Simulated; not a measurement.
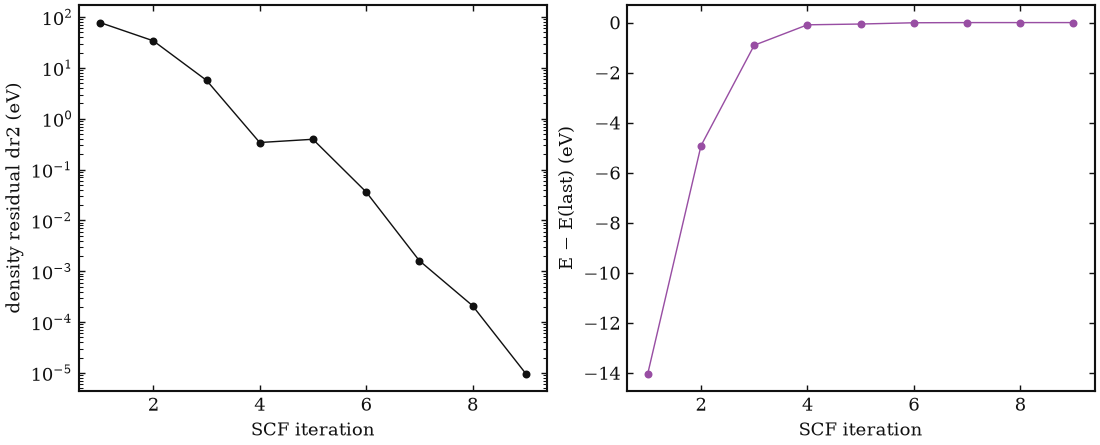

The plot shows the SCF iterations of a calculation: density residual dr2, Harris–Foulkes energy less its last value.

HfMoC2 (4 atoms in the cell), run with an electronic-structure code.

```
crystal:
  lattice:
    - [1.5859400128, 0.9156428933, 5.2085780635]
    - [-1.5859400128, 0.9156428933, 5.2085780635]
    - [0.0, -1.8312857866, 5.2085780635]
  atoms:
    - { symbol: Hf, position: [0.0, 0.0, 0.0] }
    - { symbol: Mo, position: [0.5, 0.5, 0.5] }
    - { symbol: C, position: [0.2462898163, 0.2462898163, 0.2462898163] }
    - { symbol: C, position: [0.7537101837, 0.7537101837, 0.7537101837] }
basis:
  ecutwfc: 420
  ecutrho_ratio: 8
kpoints:
  mp_grid: { grid: [18, 18, 18] }
hamiltonian:
  xc: pbe
  pseudopotentials: { kind: paw_fr }
scf:
  occupations: { method: gaussian, width: 0.1 }
  mixing: { preconditioner: kerker }
output:
  forces: true
  eigenvalues: true
  stress: true
magnetization:
  noncollinear: true
  spin_orbit: true
```

Launched with:
```bash
dft run input.yaml --threads 1 --pin off --max-ram 2560MiB --backend cpu --events-out ev --progress --plain --runs-dir out
```

**Was self-consistency reached?**

It was still iterating, at step 9, when the time limit ended it. The residual is still falling at the last step (down to 10⁻⁵).

**What is the residual at the start and at the end?**

It starts near 80 and ends near 10⁻⁵ eV.

Time and hardware: the run behind this (4 atoms in its input) was stopped at its time limit after 3.8 min of wall time on one thread of AMD EPYC 7R43 (Zen 3), with a peak memory of 2.1 GiB. The host was shared, so the time is rough. The program was a development build.
